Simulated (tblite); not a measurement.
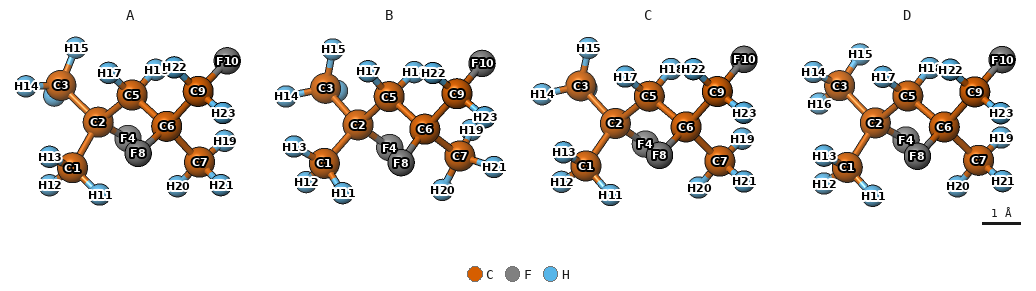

4 geometries from one relaxation of C$_{7}$H$_{13}$F$_{3}$, in shuffled order. Style: ball-and-stick. Shown at a tilt.

These are results of GFN2-xTB geometry optimisation, gas phase in tblite, not measurements. 

Question: Put them in the order of the run, from the start to the converged end.

Answer: B, C, A, D. They are steps 0, 61, 82, 135, at +16.3 kcal/mol, +2.06 kcal/mol, +1.33 kcal/mol relative to the last. Over 135 geometry steps the energy falls by 16.3 kcal/mol. The largest move after the best rigid fit is that of H16, 1.05 Å. By element the largest moves are H 1.05 Å, F 0.31 Å, C 0.22 Å. Some distances before and after: C1–H13 1.126 → 1.086 Å, C2–C5 1.496 → 1.536 Å, C1–C2 1.490 → 1.523 Å, C1–H12 1.115 → 1.087 Å. Bond angles that change, for instance: C2–C5–H17 114.6° → 107.4°, F8–C6–C9 110.4° → 104.2°, F10–C9–H22 113.2° → 107.5°. Groups turn about C2–C3 by about 55°.
